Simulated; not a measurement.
The system is Al(100) monolayer.

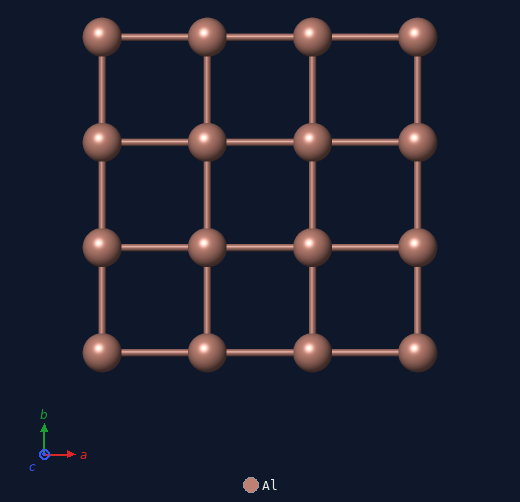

The structure (aluminium pink). 4×4×1 cells are drawn.

The cell holds 1 atom: 1 Al. Its edges and angles: a = 2.864 Å, b = 2.864 Å, c = 18.000 Å, α = 90.0°, β = 90.0°, γ = 90.0°. Vacuum lies along c.

```
Al
1.0
     2.86378    0.00000    0.00000
     0.00000    2.86378    0.00000
     0.00000    0.00000   18.00000
Al
1
Direct
  0.50000 0.50000 0.50000
```

Computed with an electronic-structure code: plane-wave DFT, PBE, built-in PAW. Settings: metal Al, face 100, setting 1 layer.

Running mean over 2.025 Å of the planar mean; the ramp of the sawtooth is left out.

Q: What does the calculation give for the electron's electrostatic potential energy less the Fermi level against z?

In the vacuum the potential turns flat, and its height over the Fermi level, 4.23 eV, is the work function of the face beside that plateau.

Table of electron's electrostatic potential energy less the Fermi level by z:

| z (Å) | electron's electrostatic potential energy less the Fermi level (eV) |
| --- | --- |
| 3 | 4.23 |
| 4 | 4.23 |
| 5 | 4.22 |
| 6 | 4.14 |
| 7 | 3.35 |
| 8 | -0.639 |
| 9 | -3.87 |
| 10 | -0.639 |
| 11 | 3.35 |
| 12 | 4.14 |
| 13 | 4.22 |
| 14 | 4.23 |
| 15 | 4.23 |

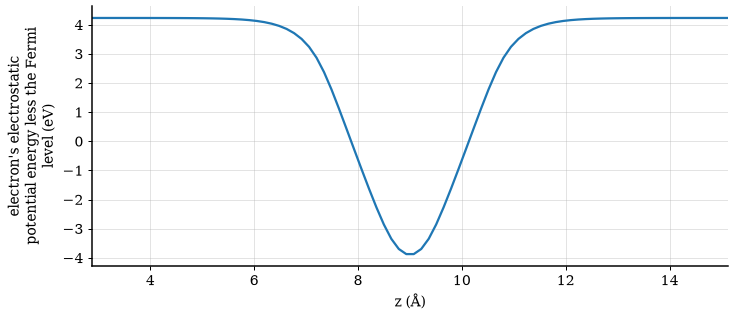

Electron's electrostatic potential energy less the Fermi level, plotted against z.

Wall times in the study that this comes from, which may hold more runs than are used here (SCF, PBE, Al, k-mesh 14×14×1, cutoff 420 eV), all on 2 threads of AMD EPYC 7R43 (Zen 3), shared host:

| atoms | runs | wall time |
| --- | --- | --- |
| 1 | 1 | 8 s |
| 2 | 1 | 8.9 s |
| 3 | 1 | 14 s |
| 4 | 1 | 16 s |
| 5 | 1 | 14 s |
| 6 | 1 | 16 s |
| 8 | 1 | 27 s |
| 10 | 1 | 38 s |
| 13 | 1 | 57 s |
| 7 | 3 | 16 to 21 s each |

[Logs are printed without paths, hosts, clocks, repeated set-up lines and the standing remarks that a program may print on its own settings, such as how far it seeks lower states.]

[Hosts, paths, dates, database ids (printed as entryN), source tags and the programs' standing remarks are cut or masked in the printed files.]

[Maps of the electrostatic potential energy from the program leave out the sawtooth potential of an applied field or a dipole correction, so their vacuum need not be flat; planar profiles and work functions include it.]
